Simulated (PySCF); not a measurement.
**Run report: C5H7OP, NMR shielding calculation**

- system: C5H7OP
- method: GIAO PBE0/pcSseg-1 NMR shielding, non-relativistic, gas phase (PySCF 2.14.0)

The geometry comes from this level: GFN2-xTB, normal-mode sample at 600 K. It belongs to a series of runs on one base structure; here: normal-mode sample 3 at 600 K. Figures and captions count atoms from 1; the log counts them from 0 in places.

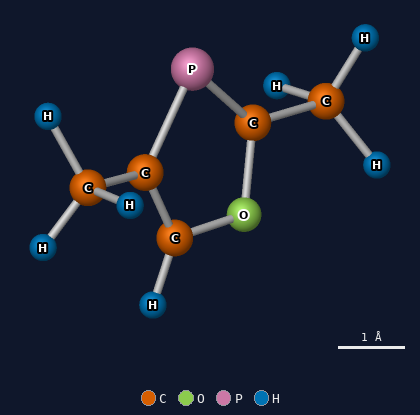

Fig. 1: The structure (ball-and-stick view, seen at a tilt).

Results in brief

```tsv
quantity	value
outcome	converged
total energy	−610.738080 hartree
HOMO	−6.40 eV
LUMO	−1.00 eV
dipole moment	1.06 D
isotropic shielding, C	−41.9 to 147.6 ppm
isotropic shielding, O	−80.1 ppm
isotropic shielding, P	183.8 ppm
isotropic shielding, H	23.5 to 27.1 ppm
hardware	1 CPU thread, shared host
wall time	60 s
peak memory	0.74 GiB
```

Input
```
{"job": {"kind": "nmr", "xc": "PBE0", "basis": "pcSseg-1"}, "charge": 0, "multiplicity": 1}
C     -2.597421     0.395333    -0.068374
C     -1.139402     0.090548    -0.040768
C     -0.621700    -0.982575     0.601237
O      0.732829    -0.901696     0.820337
C      1.317449     0.103334     0.020579
C      2.870621     0.030051     0.208225
P      0.117780     1.193486    -0.666181
H     -3.330714    -0.475994     0.018166
H     -2.828635     1.159231    -1.067496
H     -2.968782     1.042251     0.926162
H     -1.108243    -1.876832     0.970314
H      3.238096    -0.590113     1.257539
H      3.054814    -0.573870    -0.782467
H      3.371473     1.094203     0.134156
```

The first line tells a small driver script what to run in PySCF; the rest is the geometry in Å.

Run as:
```bash
OMP_NUM_THREADS=1 python <driver script> task.json out
```

Output
```
coarse grid: 12480 points
cycle   1  E = -610.6389179343  dE =  6.237e-01  |g| = 4.423e-01  |ddm| = 3.489e+00
cycle   2  E = -610.5796418765  dE =  5.928e-02  |g| = 7.081e-01  |ddm| = 8.173e-01
cycle   3  E = -610.6806428503  dE = -1.010e-01  |g| = 9.279e-02  |ddm| = 5.329e-01
cycle   4  E = -610.6823030988  dE = -1.660e-03  |g| = 5.038e-02  |ddm| = 1.342e-01
cycle   5  E = -610.6829282787  dE = -6.252e-04  |g| = 1.263e-02  |ddm| = 4.851e-02
cycle   6  E = -610.6829635073  dE = -3.523e-05  |g| = 5.081e-03  |ddm| = 1.663e-02
cycle   7  E = -610.6829679812  dE = -4.474e-06  |g| = 2.617e-03  |ddm| = 6.798e-03
final grid: 116784 points
cycle   8  E = -610.7380388113  dE =  2.818e-06  |g| = 1.473e-02  |ddm| = 2.276e-02
cycle   9  E = -610.7379242339  dE =  1.146e-04  |g| = 2.833e-02  |ddm| = 2.807e-02
cycle  10  E = -610.7380786647  dE = -1.544e-04  |g| = 2.443e-03  |ddm| = 1.988e-02
cycle  11  E = -610.7380804112  dE = -1.747e-06  |g| = 3.696e-04  |ddm| = 3.043e-03
cycle  12  E = -610.7380804369  dE = -2.575e-08  |g| = 2.203e-04  |ddm| = 5.899e-04
cycle  13  E = -610.7380804495  dE = -1.256e-08  |g| = 3.956e-05  |ddm| = 2.273e-04
cycle  14  E = -610.7380804499  dE = -4.040e-10  |g| = 1.590e-05  |ddm| = 7.092e-05
```

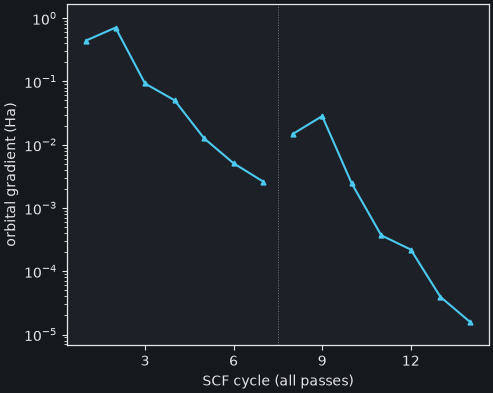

Fig. 2: Convergence of the self-consistent field: orbital gradient against the SCF cycle. The dotted line marks the change from a coarse to the final integration grid. The first 7 cycles use a coarse grid, the final grid takes over at cycle 8, and the field converges after 14 cycles in all.

```
converged SCF energy = -610.7380804499

GIAO shielding tensors (ppm)
atom      isotropic    diamagn.    paramagn.     s11        s22        s33       span
  0 C      147.574     241.844     -94.270    130.660    143.592    168.471     37.811
  1 C       40.438     267.871    -227.432    -51.762     34.997    138.081    189.842
  2 C       31.356     254.727    -223.371    -54.734     52.710     96.092    150.826
  3 O      -80.144     402.202    -482.346   -261.376    -96.863    117.807    379.183
  4 C      -41.879     265.213    -307.092   -189.491    -11.537     75.392    264.883
  5 C      137.242     248.007    -110.765    118.836    133.967    158.923     40.088
  6 P      183.765     969.484    -785.719    -28.163    156.168    423.290    451.453
  7 H       27.095      26.307       0.787     23.521     25.592     32.171      8.650
  8 H       24.986      23.884       1.102     19.915     24.830     30.213     10.298
  9 H       25.863      24.588       1.275     22.305     23.442     31.842      9.537
 10 H       23.485      32.497      -9.013     21.052     23.542     25.859      4.807
 11 H       24.619      24.383       0.236     20.703     23.966     29.189      8.485
 12 H       25.772      25.709       0.063     21.979     24.727     30.611      8.631
 13 H       26.053      25.901       0.152     21.959     25.921     30.279      8.320
```

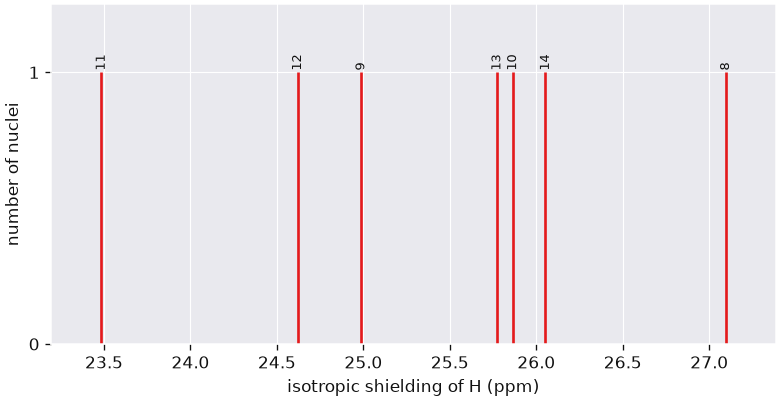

Fig. 3: Isotropic shieldings of the hydrogen nuclei in this fixed geometry, labelled by atom number; shielding grows to the right, so chemical shift grows to the left. The least shielded is H11 (23.5 ppm), the most shielded H8 (27.1 ppm).

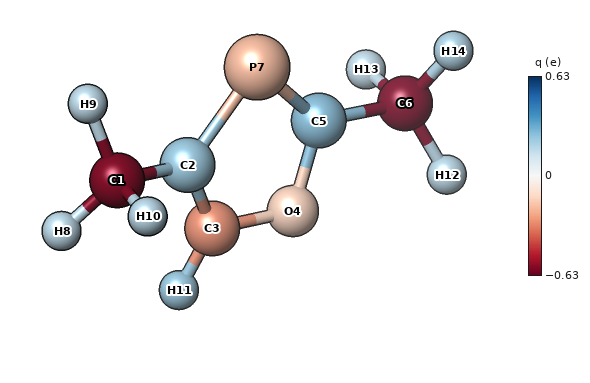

Fig. 4: ESP-fitted charges, as the colour of each atom (ball-and-stick view, seen at a tilt; atoms are numbered from 1 in the order of the input). By element: C −0.60 to +0.28, O −0.14, P −0.20 and H +0.16 to +0.25 e.
